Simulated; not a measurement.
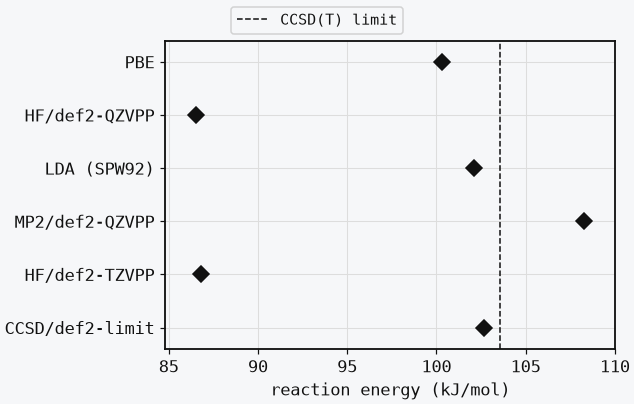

Electronic reaction energy of CH₆OSi (C[SiH2]O) → CH₆OSi (CO[SiH3]) (SMILES in brackets) at several levels (functionals in def2-TZVPP unless a basis is named), isolated molecules at PBE0-D4 triple-zeta geometries, minima by their frequencies, no zero-point or thermal terms. The line is frozen-core CCSD(T) at the basis limit (MP2 extrapolated from triple and quadruple zeta, plus CCSD(T) less MP2 in a smaller set). The distance of MP2/def2-QZVPP to the limit includes basis error.

**Which level comes closest to the line (CCSD(T) limit), and which misses most?**

Closest CCSD/def2-limit (102.7 kJ/mol), against 103.6 kJ/mol; farthest HF/def2-QZVPP (86.5 kJ/mol).

**Give the values.**

| level | kJ/mol | less CCSD(T) limit |
| --- | --- | --- |
| PBE | 100.3 | −3.2 |
| HF/def2-QZVPP | 86.5 | −17.0 |
| LDA (SPW92) | 102.1 | −1.5 |
| MP2/def2-QZVPP | 108.3 | 4.7 |
| HF/def2-TZVPP | 86.8 | −16.7 |
| CCSD/def2-limit | 102.7 | −0.9 |
| CCSD(T) limit | 103.6 | 0.0 |
